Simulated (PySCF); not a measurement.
# GaH3 (SMILES [H][Ga]([H])[H]): HF-D3(BJ)/aug-pcseg-1

Aim: the energy difference between two shapes of GaH3 at HF-D3(BJ)/aug-pcseg-1, from 2 runs. 

The calculation is run with PySCF 2.14.0.

4 further runs of the same task are left out: 1 that didn't finish, 3 set aside as unsound or not needed.

### 1 Starting point

The species is GaH3 (4 atoms), meant as a singlet with charge 0. As SMILES, `[H][Ga]([H])[H]`. The shape comes from GFN2-xTB, which is rough for such elements, and wasn't checked as a minimum.

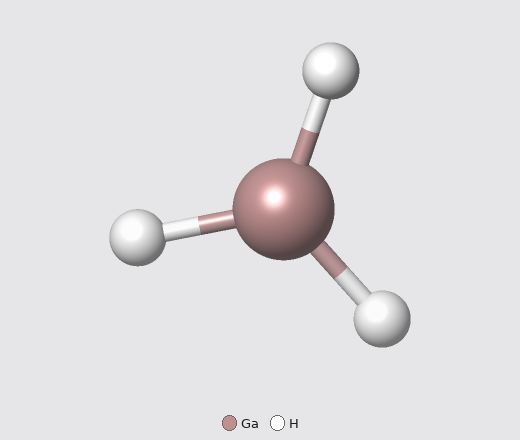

Viewed from a chosen angle; gallium pink, hydrogen white.

### 2 The stability of the SCF solution at HF-D3(BJ)/aug-pcseg-1

input.py

```python
from pyscf import gto

mol = gto.M(
    atom='''
Ga    -0.000302     0.000113     0.002419
H      2.959481    -0.055067     0.025266
H     -1.432072     2.590833    -0.035187
H     -1.527107    -2.535880     0.007502
''',
    max_memory=1860,
    unit='bohr',
    basis='aug-pcseg-1',
    verbose=3,
)

calc0 = mol.RHF()
calc0.disp = 'd3bj'
calc0.kernel()

etot = calc0.e_tot
print('E(%s) = %.9f' % ('HF', etot))
mo_i, mo_e, stable_i, stable_e = calc0.stability(internal=True, external=True, return_status=True)
print('stable: internal', stable_i, 'external', stable_e)
```

Started as:

```sh
$ OMP_NUM_THREADS=1 python input.py
```

The program printed:

```text
converged SCF energy = -1924.71881492682
E(HF) = -1924.718814927
<class 'pyscf.scf.hf.RHF'> wavefunction is stable in the internal stability analysis
<class 'pyscf.scf.hf.RHF'> wavefunction is stable in the real -> complex stability analysis
<class 'pyscf.scf.hf.RHF'> wavefunction is stable in the RHF/RKS -> UHF/UKS stability analysis
stable: internal True external True
```

Run time: 2.6 s. Hardware: 1 thread of Arm Neoverse V1, shared host; peak memory 0.14 GiB.

### 3 The distorted shape, same level

calc.py

```python
from pyscf import gto

mol = gto.Mole()
mol.atom = '''
Ga    -0.048919     0.000170    -0.241685
H      2.893246    -0.192858    -0.187863
H     -1.347700     2.440164     0.149273
H     -1.491018    -2.743659    -0.100216
'''
mol.max_memory = 1860
mol.unit = 'bohr'
mol.verbose = 3
mol.basis = 'aug-pcseg-1'
mol.build()

hf = mol.RHF()
hf.disp = 'd3bj'
hf.kernel()

etot = hf.e_tot
print('Final energy', etot)
mo_i, mo_e, stable_i, stable_e = hf.stability(internal=True, external=True, return_status=True)
print('stable: internal', stable_i, 'external', stable_e)
```

Started as:

```sh
$ OMP_NUM_THREADS=1 python calc.py
```

The program printed:

```text
converged SCF energy = -1924.71311323249
Final energy -1924.7131132324942
<class 'pyscf.scf.hf.RHF'> wavefunction is stable in the internal stability analysis
<class 'pyscf.scf.hf.RHF'> wavefunction is stable in the real -> complex stability analysis
<class 'pyscf.scf.hf.RHF'> wavefunction is stable in the RHF/RKS -> UHF/UKS stability analysis
stable: internal True external True
```

It took 2.3 s on 1 thread of Arm Neoverse V1, shared host; peak memory 0.14 GiB.

### 4 Outcome

Level: HF-D3(BJ)/aug-pcseg-1.

| quantity | value |
| --- | --- |
| first shape: total energy | -1924.71881 Eh |
| first shape: dipole moment | 0.01 D |
| first shape: HOMO energy | -11.69 eV |
| first shape: LUMO energy | 0.40 eV |
| first shape: HOMO–LUMO gap | 12.08 eV |
| first shape: dispersion energy | -30.46 kJ/mol |
| distorted shape: total energy | -1924.71311 Eh |
| distorted shape: dipole moment | 0.70 D |
| distorted shape: HOMO energy | -11.33 eV |
| distorted shape: LUMO energy | 0.37 eV |
| distorted shape: HOMO–LUMO gap | 11.70 eV |
| distorted shape: dispersion energy | -30.56 kJ/mol |
| energy change with the atoms displaced | 0.155 eV |

In words: With the atoms displaced the energy rises by 0.16 eV (3.6 kcal/mol). The first shape isn't relaxed at this level, so the change isn't measured from a minimum. Mulliken charges (first shape) run from -0.34 on H2 to +1.01 on Ga1; in a basis this large or diffuse they mean little. Mulliken charges (distorted shape) run from -0.35 on H4 to +1.00 on Ga1; in a basis this large or diffuse they mean little.
